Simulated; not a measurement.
# The gap of SbAs (honeycomb multilayer): a ladder of methods and an error budget, part 2 of 2

Wanted: the gap of SbAs (honeycomb multilayer) by functionals, hybrids and G0W0, carried to the basis limit, with what remains uncertain.

Density functionals, hybrids, G0W0, plane waves, PAW. Known limits of the many-body steps: not at the basis limit; coarse mesh for a sheet; no spin-orbit coupling.

So far. Step 3 (PBE bands): The gap is indirect, with the least direct gap 0.43 eV higher. Step 4 (PBE+SOC): The gap stands −0.19 eV against PBE.

## 5. HSE06

The screened hybrid is the usual rung above semilocal functionals: a quarter of exact exchange, cut off beyond a few ångström.

This step: DFT, HSE06, plane waves, PAW; PAW set soft_1.

Contents of input.yaml:

```yaml
crystal:
  lattice:
    - [3.8319398262, 0.0, 0.0]
    - [-1.9159699131, 3.3185572352, 0.0]
    - [0.0, 0.0, 37.0]
  atoms:
    - { symbol: As, position: [0.3333333333, 0.6666666667, 0.4474723202] }
    - { symbol: Sb, position: [0.6666666667, 0.3333333333, 0.4064877876] }
    - { symbol: As, position: [0.6666666667, 0.3333333333, 0.5935122124] }
    - { symbol: Sb, position: [0.3333333333, 0.6666666667, 0.5525328029] }
  periodic: [true, true, false]
kpoints:
  mp_grid: { grid: [6, 6, 1] }
  band_path:
    path:
      - [0.0, 0.0, 0.0]
      - [0.5, 0.0, 0.0]
      - [0.3333333333, 0.3333333333, 0.0]
      - [0.0, 0.3333333333, 0.0]
      - [0.25, 0.0, 0.0]
    npoints: 1
hamiltonian:
  xc: hse06
  pseudopotentials: { kind: paw, paw: { folder: soft_1 } }
scf:
  occupations: { method: fixed }
  n_extra_bands: 5
output:
  eigenvalues: true
```

The run is started by

```console
$ dft run input.yaml --threads 4 --pin off --max-ram 17510MiB --backend cpu --events-out ev --progress --plain --runs-dir out
```

Numbers of over 12 decimals in the logs are rounded to 6 here.

The log of the run:

```text
[...]
davidson cushion auto → on  (no smearing: the cushion is to keep the highest requested band from converging to the state above it; pin scf.eigensolver.cushion to override)
Crystal: 4 atoms, lattice volume = 470.511 Å³
Basis set: ecut = 420 eV, 9147 PW (Γ)
Bands: 35, of which v1, the nominal top of the filled ones, is band 30 counted from 1 (29 counted from 0)
Symmetry: 6 space group operations
[...]
k-points: 7 of 36 (time reversal used)
[...]
k-point 0: bands = [... 26 lower, -5.6206, -5.5498, -5.3605, -5.3605, -3.1520, -2.6115, -1.5869, -1.5869, ... 1 higher]
  k-point 1: bands = [... 26 lower, -6.6082, -6.2573, -5.9984, -5.4501, -2.9333, -2.5513, -1.2480, -1.0502, ... 1 higher]
  k-point 2: bands = [... 26 lower, -7.1390, -6.8812, -6.7734, -6.0202, -3.8064, -3.1692, -1.6397, -0.9371, ... 1 higher]
  k-point 6: bands = [... 26 lower, -8.1689, -7.7101, -7.5061, -7.0926, -3.6015, -3.0325, -1.3520, -1.2292, ... 1 higher]
  the weakly bound empty levels are not read free of the cell's end (exact_exchange)
[key lines of the parts left out:]
Free energy (F): -22691.917551 eV
Fermi energy:    -5.360469 eV
```

Run time: 4.8 min. Hardware: 4 threads of Arm Neoverse N1, shared host; peak memory 7.5 GiB.

Numbers from this step:

| Quantity | Value |
| --- | --- |
| gap | 1.554 eV |
| valence top at | Γ |
| conduction bottom at | k = (0.000, 0.333, 0.000) |
| least direct gap | 2.023 eV |
| ionisation potential (top face) | 5.663 eV |
| electron affinity (top face) | 4.109 eV |

The gap stands +0.50 eV against PBE.

## 6. G0W0, 6×6×1 mesh, 230 empty bands, screening to 36 eV, PAW set soft_1 files

G0W0 replaces the xc potential by the self-energy, built once from these orbitals. Only a window of levels is corrected, while the sums run over the empty bands that the input names. This step takes PAW set soft_1 files.

This step: G0W0 on PBE, plane waves, PAW; PAW set soft_1.

input.yaml, as its differences from that of step 5:

```diff
@@ -13,12 +13,4 @@
   mp_grid: { grid: [6, 6, 1] }
-  band_path:
-    path:
-      - [0.0, 0.0, 0.0]
-      - [0.5, 0.0, 0.0]
-      - [0.3333333333, 0.3333333333, 0.0]
-      - [0.0, 0.3333333333, 0.0]
-      - [0.25, 0.0, 0.0]
-    npoints: 1
 hamiltonian:
-  xc: hse06
+  xc: pbe
   pseudopotentials: { kind: paw, paw: { folder: soft_1 } }
@@ -26,4 +18,7 @@
   occupations: { method: fixed }
-  n_extra_bands: 5
-output:
-  eigenvalues: true
+gw:
+  n_empty_bands: 230
+  ecut_chi: 36
+  qp_bands: [v2, c2]
+  qp_kpoints: band_edges
+  screening: { model: contour_deformation }
```

The log of the run:

```text
[...]
Crystal: 4 atoms, lattice volume = 470.511 Å³
Basis set: ecut = 420 eV, 9147 PW (Γ)
Bands: 36, of which v1, the nominal top of the filled ones, is band 30 counted from 1 (29 counted from 0)
Symmetry: 6 space group operations
[...]
k-points: 7 of 36 (time reversal used)
[...]
1    32     -2.7899    -8.7585    -3.1795   -12.5695  0.7376    -2.1422    -2.1585  root
[...]
6    29     -6.9028   -14.9522     2.0085   -12.7367  0.6935    -7.1107    -7.1099  root
     6    30     -6.5619   -14.9830     1.8249   -12.9947  0.7075    -6.7262    -6.7253  root
     6    31     -3.7078    -7.1413    -2.8858   -10.4093  0.7425    -3.3215    -3.3257  root
     6    32     -3.1987    -7.5360    -3.0306   -11.0259  0.7338    -2.7318    -2.7394  root
[key lines of the parts left out:]
SCF converged after 11 iterations
Free energy (F): -22681.185622 eV
Fermi energy:    -4.972508 eV
```

Run time: 3.4 min. Hardware: 4 threads; peak memory 2.7 GiB; 13 min of CPU time.

Numbers from this step:

| Item | Value |
| --- | --- |
| bands summed | 260 |
| plane waves in the screening matrix | 211 |
| G0W0 gap on the mesh | 1.455 eV |
| k of the valence top | 0, 0, 0 |
| k of the conduction bottom | 0, 0.3333, 0 |
| starting gap on the mesh | 1.051 eV |
| least direct G0W0 gap on the computed points | 2.209 eV |

The gap on the mesh goes from 1.05 eV to 1.46 eV, a correction of +0.40 eV. Between the two edge states, bare exchange in place of the xc potential would open the gap by 4.44 eV, and correlation takes back 4.03 eV.

## 7. G0W0, 6×6×1 mesh, 559 empty bands, screening to 65 eV, PAW set soft_1 files

Another rung: the empty bands reach about as high as the screening cutoff, so the two stay in balance.

input.yaml, as its differences from that of step 6:

```diff
@@ -18,5 +18,6 @@
   occupations: { method: fixed }
+  convergence: { dr2_threshold: 1.0e-10 }
 gw:
-  n_empty_bands: 230
-  ecut_chi: 36
+  n_empty_bands: 559
+  ecut_chi: 65.0
   qp_bands: [v2, c2]
```

The log of the run:

```text
[...]
Crystal: 4 atoms, lattice volume = 470.511 Å³
Basis set: ecut = 420 eV, 9147 PW (Γ)
Bands: 36, of which v1, the nominal top of the filled ones, is band 30 counted from 1 (29 counted from 0)
Symmetry: 6 space group operations
[...]
k-points: 7 of 36 (time reversal used)
[...]
SCF iter  15: F=-22681.185622 eV  HF=-22681.185622 eV  |F-HF|=2.11e-10  |Δ(HF+E_count)|=  6.91e-11  Δρ=3.43e-8  dr2=2.20e-11  ethr=1.00e-12  ⟨swp⟩=16.0  Hψ=1313  notcnv=0
SCF 1 converged in 15 iterations: F = -22681.185622 eV  dr2 = 2.20e-11
[...]
G₀W₀ screening: q 1/7
[... further progress lines ...]
SCF converged after 15 iterations
Free energy (F): -22681.185622 eV
[...]
Internal energy: -22681.185622 eV  (E = F + TS)
E sigma→0 (E₀):  -22681.185622 eV
Fermi energy:    -4.972510 eV
[...]
--- Band table (eV; the first three rows and the last of 7) ---
  k-point 0: bands = [... 26 lower, -5.1841, -5.1627, -4.9725, -4.9725, -3.4259, -2.9185, -1.8657, -1.8657, ... 2 higher]
  k-point 1: bands = [... 26 lower, -6.1036, -5.7685, -5.5581, -5.0550, -3.1269, -2.7900, -1.5740 (-1.5740°), -1.3855 (-1.3855°), ... 2 higher]
  k-point 2: bands = [... 26 lower, -6.5629, -6.3536, -6.2529, -5.6005, -3.9214, -3.3262, -1.9004, -1.2488, ... 2 higher]
  k-point 6: bands = [... 26 lower, -7.5006, -7.1107, -6.9029, -6.5619, -3.7079, -3.1988, -1.6622, -1.5318, ... 2 higher]
  ° read free of the cell's end (the report's vacuum.weakly_bound_levels)
[...]
0    29     -4.9725   -15.6636     0.9015   -14.4369  0.7301    -5.3005    -5.2977  root
     0    30     -4.9725   -15.6636     0.9015   -14.4369  0.7301    -5.3005    -5.2977  root
     0    31     -3.4259    -9.4110    -3.3005   -13.1632  0.7506    -2.9684    -2.9741  root
     0    32     -2.9185    -9.6439    -3.5200   -13.6602  0.7414    -2.4140    -2.4222  root
     1    29     -5.5581   -15.4726     1.0952   -14.0149  0.7247    -5.9247    -5.9205  root
     1    30     -5.0550   -14.0114     1.0057   -12.5697  0.7242    -5.4966    -5.4909  root
     1    31     -3.1269    -8.8138    -3.2978   -12.4969  0.7383    -2.7369    -2.7417  root
     1    32     -2.7900    -8.7585    -3.4098   -12.5695  0.7345    -2.3831    -2.3887  root
     2    29     -6.2529   -14.4456     1.4932   -12.4770  0.7083    -6.7392    -6.7283  root
     2    30     -5.6005   -14.5982     1.0712   -13.1345  0.7190    -5.9985    -5.9931  root
     2    31     -3.9214    -7.9297    -2.9615   -11.1387  0.7465    -3.6724    -3.6739  root
     2    32     -3.3262    -8.2917    -3.1293   -11.7176  0.7371    -3.0268    -3.0296  root
     3    29     -6.6623   -15.5067     1.6002   -13.4815  0.7107    -7.0945    -7.0873  root
     3    30     -6.3736   -14.3535     1.4144   -12.4931  0.7047    -6.8282    -6.8195  root
     3    31     -3.5215    -8.2835    -3.2154   -11.8013  0.7415    -3.2164    -3.2190  root
     3    32     -3.2024    -8.0926    -3.2270   -11.6054  0.7357    -2.9140    -2.9166  root
     4    29     -6.0008   -14.1391     1.4288   -12.2234  0.6991    -6.4926    -6.4877  root
     4    30     -5.1731   -14.6988     1.0345   -13.2617  0.7230    -5.5804    -5.5756  root
     4    31     -2.8813    -8.2119    -3.2020   -11.7165  0.7350    -2.5757    -2.5787  root
     4    32     -2.4084    -8.4854    -3.3986   -12.2461  0.7237    -2.0412    -2.0463  root
     6    29     -6.9029   -14.9523     1.7399   -12.7367  0.6937    -7.3855    -7.3786  root
     6    30     -6.5619   -14.9830     1.5490   -12.9947  0.7047    -7.0083    -7.0012  root
     6    31     -3.7079    -7.1414    -3.0446   -10.4093  0.7411    -3.4832    -3.4845  root
     6    32     -3.1988    -7.5360    -3.2071   -11.0259  0.7322    -2.9132    -2.9159  root
```

Elapsed: 17 min, on 4 threads; peak memory 7.1 GiB.

Numbers from this step:

```
bands summed                                 : 589
plane waves in the screening matrix          : 595
q-points in the mesh                         : 36
G0W0 gap on the mesh                         : 1.624 eV
k of the valence top                         : 0, 0, 0
k of the conduction bottom                   : 0, 0.3333, 0
starting gap on the mesh                     : 1.051 eV
Z at the valence top                         : 0.7301
Z at the conduction bottom                   : 0.7465
least direct G0W0 gap on the computed points : 2.319 eV
```

Against the run with 6×6×1 mesh, 230 empty bands, screening to 36 eV, PAW set soft_1 files, the gap moves by +0.17 eV.

Limits: finite bands, cutoff and mesh; coarse mesh for a sheet; no spin-orbit coupling. v1 is the top filled band, c1 the lowest empty one. Levels before and after the correction, in eV, zero at the valence-band top of each column:

```tsv
	conduction bottom	valence top
Kohn-Sham	1.05	0.00
G0W0	1.62	0.00
```

```tsv
	level	occupation	energy (eV)
Kohn-Sham	Γ v2-v1	2	0.000
Kohn-Sham	Γ c1	0	1.547
Kohn-Sham	Γ c2	0	2.054
Kohn-Sham	(0 0.333 0) v2	2	-1.280
Kohn-Sham	(0 0.333 0) v1	2	-0.628
Kohn-Sham	(0 0.333 0) c1	0	1.051
Kohn-Sham	(0 0.333 0) c2	0	1.646
G0W0	Γ v2-v1	2	0.000
G0W0	Γ c1	0	2.324
G0W0	Γ c2	0	2.875
G0W0	(0 0.333 0) v2	2	-1.431
G0W0	(0 0.333 0) v1	2	-0.695
G0W0	(0 0.333 0) c1	0	1.624
G0W0	(0 0.333 0) c2	0	2.268
```

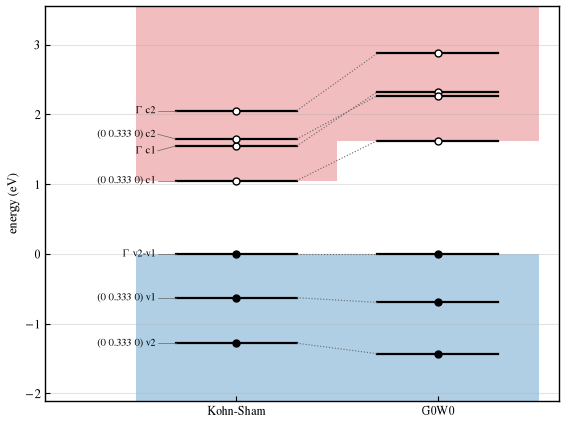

Levels before and after the correction. Shaded: valence and conduction bands. Filled marks are occupied levels, open marks empty ones.

How the two edges are built up, in eV (the quasiparticle level is the starting level plus Σx plus Σc less Vxc):

```tsv
run	edge	start	Σx	Σc	Vxc	Z	QP
260 bands	valence top	-4.97	-15.66	1.25	-14.44	0.73	-4.95
260 bands	conduction bottom	-3.92	-7.93	-2.78	-11.14	0.75	-3.49
589 bands	valence top	-4.97	-15.66	0.90	-14.44	0.73	-5.30
589 bands	conduction bottom	-3.92	-7.93	-2.96	-11.14	0.75	-3.67
```

## 8. The ladder

Times are wall times on 4 threads of Arm Neoverse N1, shared host, good to a factor of about two. G0W0 rows are gaps on the mesh, lowered by the amount that the mesh misses the start's edges, a rough step that assumes the same correction there.

```tsv
level	gap (eV)	least direct gap (eV)	time
PBE	1.05	1.48	17 s
PBE+SOC	0.86	1.36	53 s
HSE06	1.55	2.02	4.8 min
G0W0@PBE (230 empty bands)	1.46	-	3.4 min
G0W0@PBE (559 empty bands)	1.62	-	17 min
```

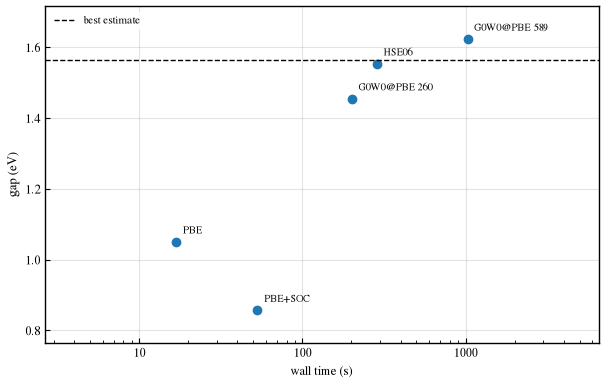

Result against wall time.

## 9. Adding up the best estimate

```tsv
term	eV	running total (eV)
G0W0 on the mesh, top rung	1.624	1.624
to the limit, by a line in one over the bands through the two top rungs	+0.133	1.757
spin-orbit change, from PBE	−0.193	1.563
```

## 10. Results

| Quantity | Value |
| --- | --- |
| PBE gap | 1.05 eV, indirect |
| HSE06 | 1.55 eV |
| G0W0, top rung on the mesh | 1.62 eV |
| best estimate, G0W0@PBE with spin-orbit change | 1.56 eV |
| GW settings of the top rung | 6×6×1 mesh, 559 empty bands, screening to 65 eV, PAW set soft_1 files |
| known limits | one-shot GW, static lattice; one k mesh, untested; coarse mesh for a sheet |

**Reading.** The best estimate for G0W0@PBE is 1.56 eV, indirect by PBE+SOC, against 0.86 eV at the start (both with spin-orbit coupling). The limit rests on the two highest rungs, unchecked by another pair. Among the functionals HSE06 comes nearest: −0.20 eV from the estimate without its spin-orbit term (1.76 eV). All runs took 27 min, 76 % of it in G0W0. The mesh in the plane is coarse for a sheet; gap and any exciton binding can still move on denser ones.

[Paths, hosts, dates, memory and timing lines, banners, echoed tables and standing remarks are left out of the program output.]

[Logs are printed without paths, hosts, clocks, repeated set-up lines and the standing remarks that a program may print on its own settings, such as how far it seeks lower states.]

[Runs of the session that timed out or met a known fault of the program may be left out.]

[Cells called generated may have been cut or substituted from an entry of the Crystallography Open Database or the Materials Project.]

[Hosts, paths, dates, database ids (printed as entryN), source tags and the programs' standing remarks are cut or masked in the printed files.]
